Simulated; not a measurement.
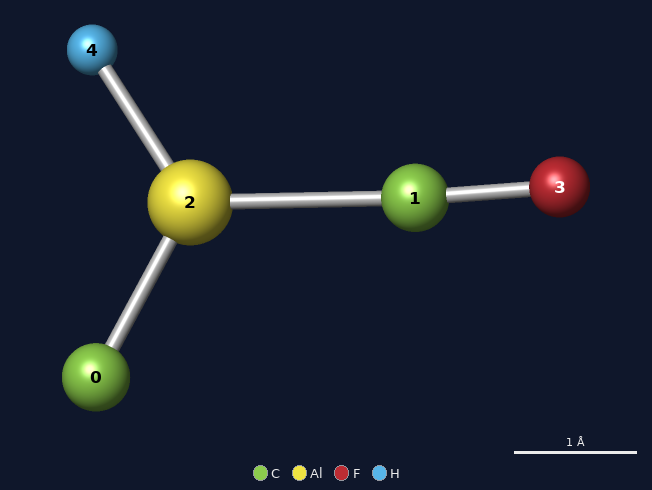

The picture shows the input geometry. Atoms are numbered from 0, in the order of the input.

Input:

```yaml
crystal:
  periodic: [false, false, false]
  atoms:
    - {symbol: C, position_ang: [-1.650107, 0.243075, -1.161151]}
    - {symbol: C, position_ang: [0.394775, -0.842554, 0.786695]}
    - {symbol: Al, position_ang: [-0.197036, 0.483525, -0.433311]}
    - {symbol: F, position_ang: [0.830084, -1.657670, 1.579515]}
    - {symbol: H, position_ang: [0.622283, 1.773623, -0.771748]}
basis:
  gaussian: {orbitals: def2-SVP}
magnetization: {spin_polarized: true, initial_magnetization: 1}
hamiltonian: {xc: pbe, dispersion: d4}
relax: {f_tol: 0.03, max_steps: 250}
```

Command:

```sh
dft run in.yaml --threads 2 --pin off --events-out ev --progress --plain --max-ram 4352MiB
```

What the program printed (its end):

```
715 factors; their error is unknown
mean field -11385.10018570 eV, -418.3947147266 hartree, gradient 2.6e-5 eV, S^2 0.753675; 1 other end points of the search recorded, 0 dependent functions left out
the calculation of the forces begins
reference -11385.10021793 eV, -418.3947159110 hartree; 18, 17 occupied and 47, 48 virtual orbitals, 715 factors
Total energy: -11385.18467687 eV, -418.3978197195 hartree
Atom 0 at    -1.132252    -0.528584    -0.345708 Å, force     0.013669     0.004420     0.005412 eV/Å
Atom 1 at    -0.094016    -0.806503     0.465777 Å, force    -0.006442     0.004755    -0.006879 eV/Å
Atom 2 at     0.153983     0.866663    -0.468353 Å, force    -0.005999    -0.002329    -0.002153 eV/Å
Atom 3 at     0.277878    -1.760935     1.310829 Å, force    -0.000035    -0.002756     0.001702 eV/Å
Atom 4 at     0.794405     2.229358    -0.962544 Å, force    -0.001193    -0.004089     0.001919 eV/Å
Dipole moment:     0.326957     0.448299    -0.091889 e Å
```

Run time: the run behind this (5 atoms in its input) took 41 s (wall time) on 2 threads of Arm Neoverse V1. The host was shared with other jobs. The program was a development build.
